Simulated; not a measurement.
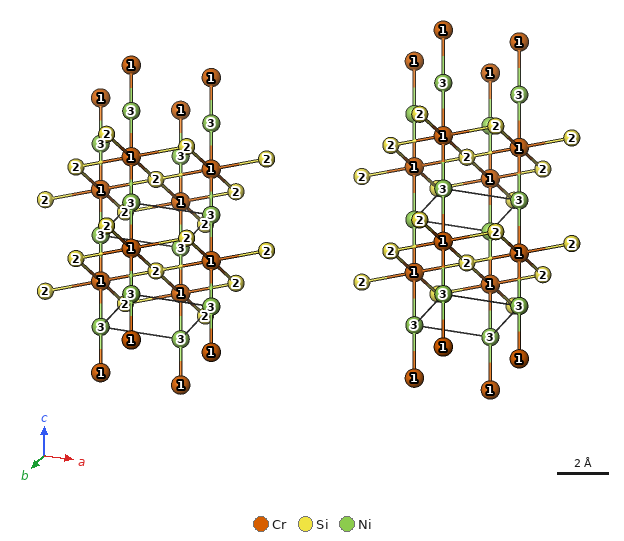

Two geometries of solid CrSiNi (a generated structure, set up in Cmmm) (coarse preliminary run), drawn at one scale. One is the start of a relaxation, the other its converged end. Style: ball-and-stick. Shown: the cell of the calculation, repeated 1 × 1 × 2 with one cell outlined, from a free direction.

These are results of DFT PBE, scalar-relativistic, plane waves, PAW, not measurements. Set-up: plane-wave cutoff 420 eV; k-point mesh 6 × 6 × 4; occupations gaussian; smearing width 0.1 eV; collinear spin; cell and atoms relaxed; force threshold 0.04 eV/Å; at most 70 steps.

Q: Which geometry has the lower energy?

A: The right one is the relaxed one. After 5 accepted moves (7 points after the start) the energy has fallen by 0.957 eV per cell of the calculation. All forces vanish by symmetry, so only the cell relaxes. The pressure goes from 10.36 to 0.11 GPa. At 2 points the geometry stayed and the basis and grid were re-selected for the new cell (energy shift of 20.2 meV per cell of the calculation at most each time). The atoms keep their places relative to the cell (all moves are under 0.005 Å). Cell: a = b 3.368 → 3.203 Å (−4.9 %), c 3.953 → 4.559 Å (+15.3 %), γ 90.3° → 90.0°. Volume +4.3 %. Among the contacts that change: Cr1–Ni3 1.976 → 2.280 Å, Cr1–Si2 2.388 → 2.265 Å. The space group (tolerance 0.01 Å) goes from Cmmm (No. 65) to P4/mmm (No. 123). The program noted that the starting moments weren't kept. The run may lie on a higher electronic state than the lowest, so the end point isn't shown to be the ground-state structure.

Limits of the set-up: the k-point mesh is coarse for a cell with partly filled bands.

Run time: the PBE cell relaxation behind this (3 atoms in its input) took 72 s (wall time) on one thread of Intel Xeon Platinum 8259CL (Skylake/Cascade Lake), with a peak memory of 0.46 GiB. Command: `dft run input.yaml --threads 1 --pin off --max-ram 2560MiB --backend cpu --events-out ev --progress --plain --runs-dir out`. The host was shared, and the program was a development build.
